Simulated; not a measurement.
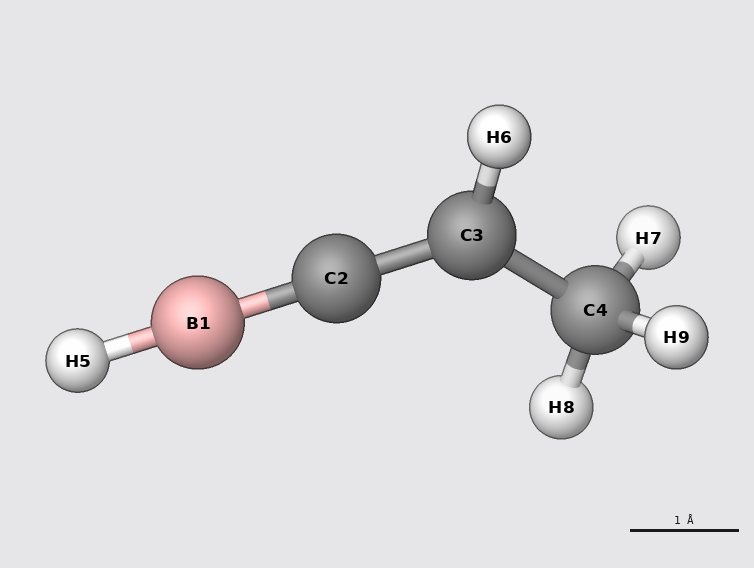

Orthographic view with a scale bar. The computed structure is the end point of a PBE0-D4/def2-TZVP optimisation. No frequency run is at hand to confirm it as a minimum.

Give an XYZ file in the frame of the picture: x to the right, y up, z towards the viewer, origin at the mean of the atomic positions.

```xyz
9
C3H5B
B   -2.36  -0.29   0.23
C   -1.07   0.12   0.27
C    0.19   0.52   0.30
C    1.34  -0.17  -0.34
H   -3.48  -0.64   0.20
H    0.44   1.44   0.84
H    1.83   0.50  -1.05
H    1.02  -1.07  -0.86
H    2.09  -0.42   0.41
```

Run time: the PBE0-D4/def2-TZVP run behind this (9 atoms in its input) needed 7 s (wall time) on 2 threads of AMD EPYC 9B45. The host was shared, and the program was a development build.
